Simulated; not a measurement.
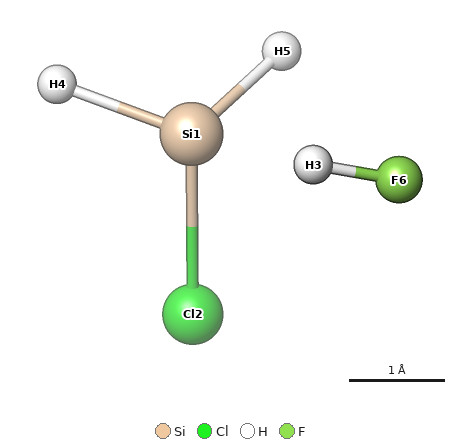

The starting structure (ball-and-stick view, seen at a tilt; atoms are numbered from 1 in the order of the input). Bond lengths as drawn: Cl–Si 2.06 Å, F–H 0.95 Å and H–Si 1.51 Å.

# SiH₃ClF: nudged elastic band

SiH₃ClF, multiplicity 2, computed with UKS LDA/def2-SVP.

One setting was made poor on purpose. It belongs to a series of runs on one base structure; here: band between the two ends. Figures and captions count atoms from 1; the log counts them from 0 in places.

## Output
```
Engine: dft, x86_64-unknown-linux-gnu
Functional definition: SPW92
  exchange = slater_x
  correlation = pw_c
713 factors; their error is unknown
mean field evaluation 1: about -23064.8103 eV, gradient 2.2e1 eV
mean field evaluation 2: about -23059.5382 eV, gradient 4.6e1 eV
mean field evaluation 4: about -23066.4747 eV, gradient 9.2e-1 eV
mean field evaluation 8: about -23066.4797 eV, gradient 4.4e-2 eV
mean field evaluation 16: about -23066.4266 eV, gradient 4.5e-5 eV
mean field -23066.42657537 eV, -847.6755416594 hartree, gradient 4.5e-5 eV, S^2 0.750778; 0 other end points of the search recorded, 0 dependent functions left out
the calculation of the forces begins
reference -23066.42660100 eV, -847.6755426013 hartree; 22, 21 occupied and 43, 44 virtual orbitals, 713 factors
713 factors; their error is unknown
mean field evaluation 32: about -23066.9281 eV, gradient 3.5e-5 eV
mean field -23066.92810331 eV, -847.6939724711 hartree, gradient 3.5e-5 eV, S^2 0.751362; 0 other end points of the search recorded, 0 dependent functions left out
[... from here on the field's lines of each further geometry are left out, up to the last ...]
NEB iter   1: max|band force component| = 6.529e0 eV/Å  barrier→ = 3.9349 eV  barrier← = 4.4364 eV  Δτ_max = 0.2000 Å  (440 SCF iters)
NEB iter   2: max|band force component| = 4.142e0 eV/Å  barrier→ = 2.6536 eV  barrier← = 3.1551 eV  Δτ_max = 0.2000 Å  (237 SCF iters)
NEB iter   3: max|band force component| = 2.330e0 eV/Å  barrier→ = 2.3356 eV  barrier← = 2.8371 eV  Δτ_max = 0.2000 Å  (231 SCF iters)
NEB iter   4: max|band force component| = 1.511e0 eV/Å  barrier→ = 2.0857 eV  barrier← = 2.5873 eV  Δτ_max = 0.2000 Å  (223 SCF iters)
NEB iter   5: max|band force component| = 2.705e0 eV/Å  barrier→ = 1.9198 eV  barrier← = 2.4213 eV  Δτ_max = 0.1014 Å  (227 SCF iters)
NEB iter   6: max|band force component| = 7.595e-1 eV/Å  barrier→ = 1.8653 eV  barrier← = 2.3668 eV  Δτ_max = 0.2000 Å  (205 SCF iters)
NEB iter   7: max|band force component| = 9.171e-1 eV/Å  barrier→ = 1.8024 eV  barrier← = 2.3039 eV  Δτ_max = 0.2000 Å  (234 SCF iters)
NEB iter   8: max|band force component| = 2.137e0 eV/Å  barrier→ = 1.7263 eV  barrier← = 2.2278 eV  Δτ_max = 0.1011 Å  (221 SCF iters)
NEB iter   9: max|band force component| = 1.595e0 eV/Å  barrier→ = 1.6875 eV  barrier← = 2.1891 eV  Δτ_max = 0.1008 Å  (207 SCF iters)
NEB iter  10: max|band force component| = 8.257e-1 eV/Å  barrier→ = 1.6525 eV  barrier← = 2.1540 eV  Δτ_max = 0.2000 Å  (210 SCF iters)
NEB iter  11: max|band force component| = 2.253e0 eV/Å  barrier→ = 1.5957 eV  barrier← = 2.0972 eV  Δτ_max = 0.1006 Å  (223 SCF iters)
NEB iter  12: max|band force component| = 1.276e0 eV/Å  barrier→ = 1.6512 eV  barrier← = 2.1528 eV  Δτ_max = 0.1017 Å  (210 SCF iters)
NEB iter  13: max|band force component| = 1.318e0 eV/Å  barrier→ = 1.7721 eV  barrier← = 2.2737 eV  Δτ_max = 0.1005 Å  (208 SCF iters)
NEB iter  14: max|band force component| = 1.762e0 eV/Å  barrier→ = 1.9093 eV  barrier← = 2.4108 eV  Δτ_max = 0.1012 Å  (211 SCF iters)
NEB iter  15: max|band force component| = 2.079e0 eV/Å  barrier→ = 1.9401 eV  barrier← = 2.4416 eV  Δτ_max = 0.1003 Å  (211 SCF iters)
NEB iter  16: max|band force component| = 1.415e0 eV/Å  barrier→ = 1.8013 eV  barrier← = 2.3028 eV  Δτ_max = 0.1004 Å  (212 SCF iters)
NEB iter  17: max|band force component| = 1.813e0 eV/Å  barrier→ = 1.5771 eV  barrier← = 2.0786 eV  Δτ_max = 0.0500 Å  (214 SCF iters)
NEB iter  18: max|band force component| = 1.598e0 eV/Å  barrier→ = 1.4857 eV  barrier← = 1.9872 eV  Δτ_max = 0.1006 Å  (207 SCF iters)
NEB iter  19: max|band force component| = 1.817e0 eV/Å  barrier→ = 1.2716 eV  barrier← = 1.7731 eV  Δτ_max = 0.2000 Å  (210 SCF iters)
NEB iter  20: max|band force component| = 1.691e0 eV/Å  barrier→ = 0.8506 eV  barrier← = 1.3522 eV  Δτ_max = 0.2000 Å  (223 SCF iters)
NEB iter  21: max|band force component| = 4.556e0 eV/Å  barrier→ = 0.7260 eV  barrier← = 1.2276 eV  Δτ_max = 0.0997 Å  (223 SCF iters)
NEB iter  22: max|band force component| = 1.823e0 eV/Å  barrier→ = 0.3581 eV  barrier← = 0.8596 eV  Δτ_max = 0.2000 Å  (201 SCF iters)
NEB iter  23: max|band force component| = 2.000e0 eV/Å  barrier→ = 0.0804 eV  barrier← = 0.5819 eV  Δτ_max = 0.2000 Å  (214 SCF iters)
NEB iter  24: max|band force component| = 1.332e0 eV/Å  barrier→ = 0.1623 eV  barrier← = 0.6638 eV  Δτ_max = 0.1997 Å  (203 SCF iters)
NEB iter  25: max|band force component| = 8.759e-1 eV/Å  barrier→ = 0.1873 eV  barrier← = 0.6888 eV  Δτ_max = 0.2000 Å  (199 SCF iters)
NEB iter  26: max|band force component| = 1.082e0 eV/Å  barrier→ = 0.2479 eV  barrier← = 0.7494 eV  Δτ_max = 0.1009 Å  (205 SCF iters)
NEB iter  27: max|band force component| = 9.395e-1 eV/Å  barrier→ = 0.2661 eV  barrier← = 0.7676 eV  Δτ_max = 0.1022 Å  (192 SCF iters)
NEB iter  28: max|band force component| = 8.888e-1 eV/Å  barrier→ = 0.3131 eV  barrier← = 0.8146 eV  Δτ_max = 0.1027 Å  (194 SCF iters)
NEB iter  29: max|band force component| = 1.250e0 eV/Å  barrier→ = 0.3539 eV  barrier← = 0.8555 eV  Δτ_max = 0.2000 Å  (195 SCF iters)
NEB iter  30: max|band force component| = 1.805e0 eV/Å  barrier→ = 0.4891 eV  barrier← = 0.9906 eV  Δτ_max = 0.2000 Å  (212 SCF iters)
NEB iter  31: max|band force component| = 2.178e0 eV/Å  barrier→ = 0.5830 eV  barrier← = 1.0845 eV  Δτ_max = 0.2000 Å  (210 SCF iters)
NEB iter  32: max|band force component| = 2.113e0 eV/Å  barrier→ = 0.5106 eV  barrier← = 1.0121 eV  Δτ_max = 0.2000 Å  (201 SCF iters)
NEB iter  33: max|band force component| = 2.236e0 eV/Å  barrier→ = 0.3480 eV  barrier← = 0.8495 eV  Δτ_max = 0.1991 Å  (188 SCF iters)
NEB iter  34: max|band force component| = 1.725e0 eV/Å  barrier→ = 0.2809 eV  barrier← = 0.7825 eV  Δτ_max = 0.2000 Å  (196 SCF iters)
NEB iter  35: max|band force component| = 9.934e-1 eV/Å  barrier→ = 0.2202 eV  barrier← = 0.7217 eV  Δτ_max = 0.2000 Å  (195 SCF iters)
NEB iter  36: max|band force component| = 9.070e-1 eV/Å  barrier→ = 0.1556 eV  barrier← = 0.6571 eV  Δτ_max = 0.2000 Å  (195 SCF iters)
NEB iter  37: max|band force component| = 8.248e-1 eV/Å  barrier→ = 0.0745 eV  barrier← = 0.5760 eV  Δτ_max = 0.2000 Å  (204 SCF iters)
NEB iter  38: max|band force component| = 7.470e-1 eV/Å  barrier→ = 0.0152 eV  barrier← = 0.5168 eV  Δτ_max = 0.2000 Å  (196 SCF iters)
NEB iter  39: max|band force component| = 5.577e-1 eV/Å  barrier→ = 0.0320 eV  barrier← = 0.5336 eV  Δτ_max = 0.2000 Å  (193 SCF iters)
the calculation of the forces begins
reference -23066.85502233 eV, -847.6912867948 hartree; 22, 21 occupied and 43, 44 virtual orbitals, 713 factors
713 factors; their error is unknown
mean field evaluation 2304: about -23066.4050 eV, gradient 9.3e-2 eV
mean field -23066.40501805 eV, -847.6747494423 hartree, gradient 8.7e-6 eV, S^2 0.752122; 1 other end points of the search recorded, 0 dependent functions left out
the calculation of the forces begins
reference -23066.40504396 eV, -847.6747503948 hartree; 22, 21 occupied and 43, 44 virtual orbitals, 713 factors
NEB iter  40: max|band force component| = 4.987e-1 eV/Å  barrier→ = 0.0216 eV  barrier← = 0.5231 eV  CI = image 1  Δτ_max = 0.0000 Å  (373 SCF iters)
```

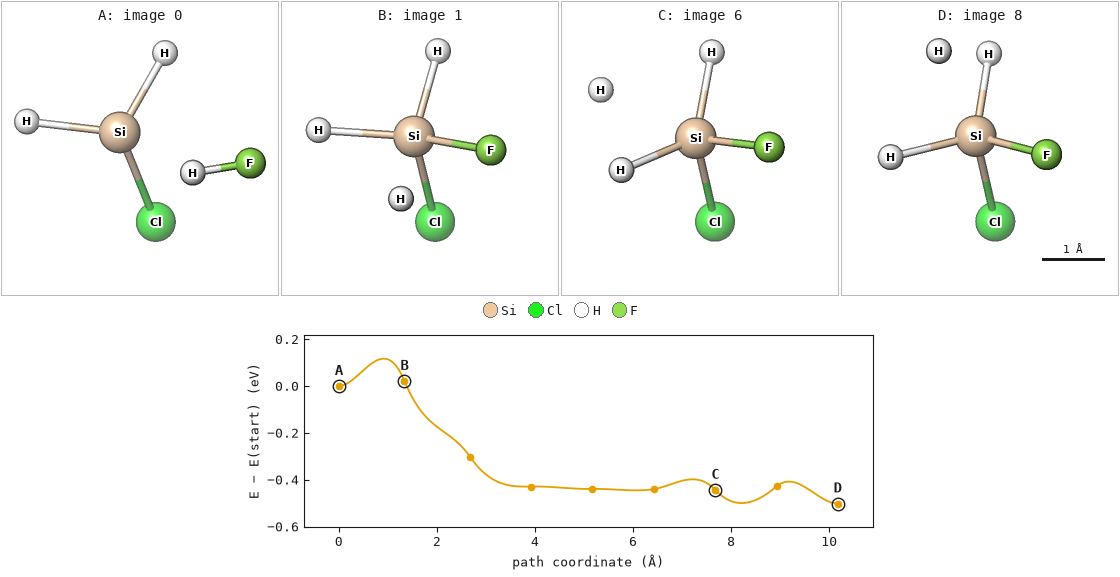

Images of the last band (counted from 0; ball-and-stick, seen at a tilt) above the energy along the path; the line is a cubic interpolation that uses the forces. The highest image is number 1, 0.022 eV above the start and 0.523 eV above the end (the climbing image); the end lies 0.502 eV below the start. A further maximum stands at image 7, −0.428 eV from the start, so the path isn't one elementary step. The path is 10.17 Å long. The band converged in 40 iterations.

```
Total energy: -23066.40504396 eV, -847.6747503948 hartree
Atom 0 at    -0.026996    -0.157251     0.692208 Å, force     0.040624    -0.208131     0.310318 eV/Å
Atom 1 at    -1.954228     0.160318     1.316881 Å, force     0.050781    -0.020329     0.067349 eV/Å
Atom 2 at     0.863929     1.198216     1.418768 Å, force    -0.138369     0.450693    -0.363989 eV/Å
Atom 3 at     0.053319     0.674042    -0.604293 Å, force     0.337355     0.110967     0.397109 eV/Å
Atom 4 at     0.146721    -1.550510     0.168025 Å, force    -0.033540    -0.083228     0.054505 eV/Å
Atom 5 at     0.918654    -0.324815     2.109811 Å, force    -0.256851    -0.249971    -0.465291 eV/Å
Dipole moment:     0.132038     0.087159    -0.220917 e Å
this run last wrote the band of iteration 40 to [file]
```

## The last band as extended XYZ (Å, eV, eV/Å)
```
6
Properties=species:S:1:pos:R:3:forces:R:3 image=0 energy=-23066.42658
Si   -0.2387    0.1827    0.3038   -0.0138  -0.0266  -0.0043
Cl   -1.9808    0.1501    1.3934    0.0015  -0.0013   0.0109
H     1.2817    0.2732    1.9843    0.0000  -0.0030   0.0064
H    -0.4207    1.1546   -0.8378    0.0060   0.0232  -0.0210
H     0.0657   -1.2043   -0.1954    0.0068   0.0069   0.0136
F     1.2943   -0.5563    2.4531   -0.0005   0.0007  -0.0056
6
Properties=species:S:1:pos:R:3:forces:R:3 image=1 energy=-23066.40502
Si   -0.0270   -0.1573    0.6922    0.0406  -0.2081   0.3103
Cl   -1.9542    0.1603    1.3169    0.0508  -0.0203   0.0673
H     0.8639    1.1982    1.4188   -0.1384   0.4507  -0.3640
H     0.0533    0.6740   -0.6043    0.3374   0.1110   0.3971
H     0.1467   -1.5505    0.1680   -0.0335  -0.0832   0.0545
F     0.9187   -0.3248    2.1098   -0.2569  -0.2500  -0.4653
6
Properties=species:S:1:pos:R:3:forces:R:3 image=2 energy=-23066.72942
Si   -0.1231   -0.1323    0.7757    0.0728  -0.1709   0.1997
Cl   -2.1609   -0.2000    1.0097   -0.1497  -0.0859  -0.0443
H     1.4896    0.7409    0.9250    0.3173   0.0534  -0.3775
H     0.0212    0.8532   -0.3614    0.0605   0.1609   0.1007
H     0.4248   -1.4805    0.4419   -0.0358  -0.0296  -0.0648
F     0.3498    0.2186    2.3104   -0.2651   0.0721   0.1862
6
Properties=species:S:1:pos:R:3:forces:R:3 image=3 energy=-23066.85549
Si   -0.3501   -0.2676    0.6592   -0.0042  -0.0113  -0.0162
Cl   -2.3715   -0.3526    0.9476    0.0170   0.0133   0.0017
H     2.2714    1.3236    1.5016   -0.0113   0.0006  -0.0149
H    -0.0232    0.8989   -0.2194   -0.0026  -0.0009  -0.0228
H     0.1136   -1.5873    0.1239    0.0076   0.0299   0.0120
F     0.3612   -0.0150    2.0884   -0.0065  -0.0316   0.0403
6
Properties=species:S:1:pos:R:3:forces:R:3 image=4 energy=-23066.86568
Si   -0.3378   -0.3021    0.7064    0.1037  -0.0600   0.1143
Cl   -1.9734    0.5078    1.6247    0.0159  -0.0040  -0.0074
H     2.0056    1.3243    1.1052    0.0044   0.0016  -0.0024
H     0.3005    0.7351   -0.1684   -0.0181  -0.0022  -0.0084
H    -0.7400   -1.5558   -0.0054   -0.0055   0.0200  -0.0172
F     0.7466   -0.7094    1.8388   -0.1004   0.0446  -0.0790
6
Properties=species:S:1:pos:R:3:forces:R:3 image=5 energy=-23066.86666
Si   -0.0556   -0.3623    0.6672    0.0580   0.1003  -0.0283
Cl   -1.7126    0.4047    1.5827   -0.0961  -0.0279   0.0441
H     0.6548    1.6552    1.4062    0.0061   0.0653   0.0400
H     0.5133    0.6764   -0.2467    0.0856   0.0528  -0.0802
H    -0.4346   -1.5941   -0.0865   -0.0629  -0.1266   0.0272
F     1.0361   -0.7798    1.7786    0.0094  -0.0638  -0.0028
6
Properties=species:S:1:pos:R:3:forces:R:3 image=6 energy=-23066.87020
Si    0.0778   -0.1207    1.0064    0.0696   0.0641   0.2291
Cl   -1.8060    0.3837    1.6201   -0.0547  -0.0426  -0.0361
H     0.8849    1.1584    1.0722    0.1105  -0.0850  -0.1391
H     0.0834    0.7120   -0.6230   -0.1100   0.0524   0.0357
H    -0.0351   -1.1107   -0.1275    0.0763  -0.0115  -0.0837
F     0.7964   -1.0226    2.1532   -0.0917   0.0225  -0.0058
6
Properties=species:S:1:pos:R:3:forces:R:3 image=7 energy=-23066.85500
Si    0.1052   -0.1776    0.9077    0.0351  -0.1221   0.0295
Cl   -1.8996    0.2777    1.2853   -0.0638   0.0527   0.0534
H     1.3134    0.7518    0.6401   -0.0074   0.1098   0.0829
H    -0.2331    1.1495   -0.0937    0.0395  -0.0624  -0.1181
H     0.1739   -1.3367   -0.0337   -0.0336   0.0464  -0.0076
F     0.5416   -0.6647    2.3956    0.0303  -0.0244  -0.0401
6
Properties=species:S:1:pos:R:3:forces:R:3 image=8 energy=-23066.92810
Si   -0.1494   -0.0084    0.8976    0.0005   0.0002  -0.0068
Cl   -2.2013   -0.1141    1.0957   -0.0152  -0.0008   0.0020
H     1.6278    0.0921    0.3169   -0.0041  -0.0002  -0.0006
H     0.0844    1.3181    0.2209    0.0071  -0.0066   0.0000
H     0.2125   -1.2746    0.1641    0.0064   0.0072   0.0004
F     0.4275   -0.0130    2.4062    0.0053   0.0001   0.0050
```

The run was set up as follows.

## The input
```yaml
crystal:
  periodic: [false, false, false]
  atoms:
    - { symbol: Si, position_ang: [-0.238743, 0.18268, 0.303767] }
    - { symbol: Cl, position_ang: [-1.980829, 0.15012, 1.393399] }
    - { symbol: H, position_ang: [1.281675, 0.273204, 1.984333] }
    - { symbol: H, position_ang: [-0.420743, 1.154578, -0.837779] }
    - { symbol: H, position_ang: [0.06571, -1.204273, -0.195383] }
    - { symbol: F, position_ang: [1.29433, -0.556309, 2.453063] }
magnetization:
  spin_polarized: true
  initial_magnetization: 1
basis:
  gaussian: { orbitals: def2-SVP }
hamiltonian:
  xc: lda
neb:
  order_check: false
  images: 7
  f_tol: 0.5
  max_iterations: 60
  final_atoms:
    - { symbol: Si, position_ang: [-0.14941794, -0.00842828, 0.89762698] }
    - { symbol: Cl, position_ang: [-2.20134945, -0.11408167, 1.09567431] }
    - { symbol: H, position_ang: [1.6277581, 0.09205524, 0.3168502] }
    - { symbol: H, position_ang: [0.08444255, 1.31810197, 0.22094341] }
    - { symbol: H, position_ang: [0.21245133, -1.27461095, 0.16406991] }
    - { symbol: F, position_ang: [0.42751541, -0.01303631, 2.4062352] }
  initial_path:
    images:
      - { positions_ang: [[-0.238743, 0.18268, 0.303767], [-1.980829, 0.15012, 1.393399], [1.281675, 0.273204, 1.984333], [-0.420743, 1.154578, -0.837779], [0.06571, -1.204273, -0.195383], [1.29433, -0.556309, 2.453063]] }
      - { positions_ang: [[-0.118531, 0.18087355, 0.24138441], [-1.59450537, 0.03362164, 1.6155982], [1.36451449, 0.3743787, 1.5039079], [-0.47645663, 1.1628318, -0.75616582], [0.09263974, -1.16260749, -0.33492367], [0.73373877, -0.5890982, 2.83159898]] }
      - { positions_ang: [[0.00168099, 0.17906709, 0.17900183], [-1.20818174, -0.08287673, 1.8377974], [1.44735399, 0.47555341, 1.0234828], [-0.53217025, 1.17108559, -0.67455264], [0.11956947, -1.12094197, -0.47446434], [0.17314754, -0.62188739, 3.21013495]] }
      - { positions_ang: [[0.12189299, 0.17726064, 0.11661924], [-0.82185811, -0.19937509, 2.05999659], [1.53019348, 0.57672811, 0.5430577], [-0.58788388, 1.17933939, -0.59293946], [0.14649921, -1.07927646, -0.614005], [-0.38744369, -0.65467659, 3.58867093]] }
      - { positions_ang: [[0.24210499, 0.17545418, 0.05423666], [-0.43553448, -0.31587345, 2.28219579], [1.61303298, 0.67790282, 0.0626326], [-0.64359751, 1.18759318, -0.51132628], [0.17342894, -1.03761094, -0.75354567], [-0.94803492, -0.68746578, 3.9672069]] }
      - { positions_ang: [[0.14422425, 0.12948357, 0.26508424], [-0.87698822, -0.26542551, 1.98556542], [1.61671426, 0.53144092, 0.126187], [-0.46158749, 1.22022038, -0.32825885], [0.18318454, -1.09686094, -0.52414178], [-0.60414734, -0.51885842, 3.57696397]] }
      - { positions_ang: [[0.04634352, 0.08351295, 0.47593182], [-1.31844197, -0.21497756, 1.68893505], [1.62039554, 0.38497903, 0.1897414], [-0.27957748, 1.25284757, -0.14519143], [0.19294014, -1.15611094, -0.29473788], [-0.26025976, -0.35025105, 3.18672105]] }
      - { positions_ang: [[-0.05153721, 0.03754233, 0.6867794], [-1.75989571, -0.16452961, 1.39230468], [1.62407682, 0.23851714, 0.2532958], [-0.09756746, 1.28547477, 0.03787599], [0.20269573, -1.21536095, -0.06533398], [0.08362783, -0.18164368, 2.79647812]] }
      - { positions_ang: [[-0.14941794, -0.00842828, 0.89762698], [-2.20134945, -0.11408167, 1.09567431], [1.6277581, 0.09205524, 0.3168502], [0.08444255, 1.31810197, 0.22094341], [0.21245133, -1.27461095, 0.16406991], [0.42751541, -0.01303631, 2.4062352]] }
```

Command:
```bash
dft run input.yaml --threads 1 --pin off --max-ram 2048MiB --backend cpu --events-out ev --progress --plain --runs-dir out
```

## Key numbers

- outcome: converged
- highest image above the start: 0.022 eV
- highest image above the end: 0.523 eV
- hardware: 1 thread of AMD EPYC (Zen 3), 32 GiB of memory available, shared host
- wall time: 5.1 min
- peak memory: 0.15 GiB

## Notes

A deliberately poor setting: loose force. Whether the highest image is a saddle point, and of what order, was not checked.
